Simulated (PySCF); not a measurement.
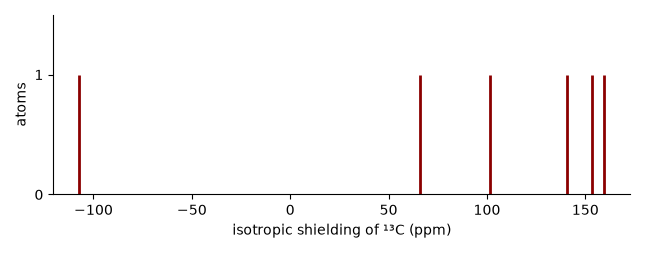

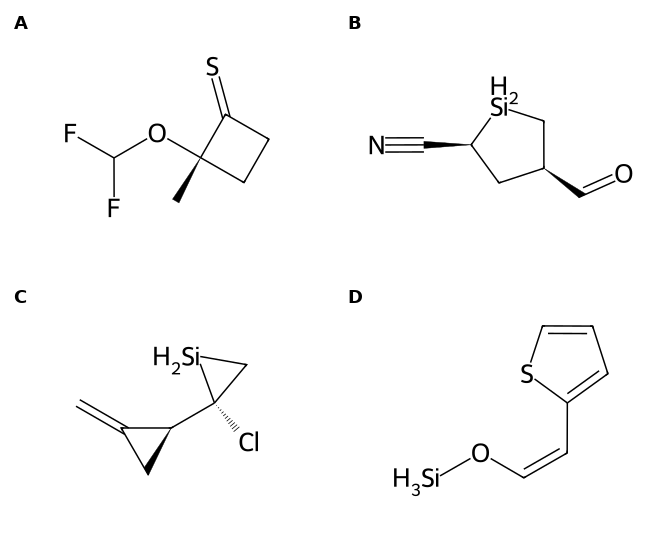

The sticks are computed shieldings of one of the molecules, for one fixed geometry (GFN2-xTB) with near-equal lines merged to their mean. Low shielding means a high chemical shift. Method: GIAO PBE0/pcSseg-1 NMR shielding, non-relativistic, gas phase (PySCF 2.14.0).

**Match the spectrum to a structure.**

A, `C[C@]1(OC(F)F)CCC1=S`. Its 6 C atoms give lines at −107.2, 65.7, 101.6, 140.6, 153.2, 159.5 ppm.

The geometry is semi-empirical. Around Si such bond lengths and angles can be off by a tenth of an ångström or more and by several degrees, and values that hang on the shape move with them.

Cost: 4 timed runs behind this (PBE0/pcSseg-1 NMR shielding; inputs of 17 to 18 atoms) took 33 to 76 s of wall time each, on one thread of various Arm Neoverse processors. The hosts were shared with other jobs.
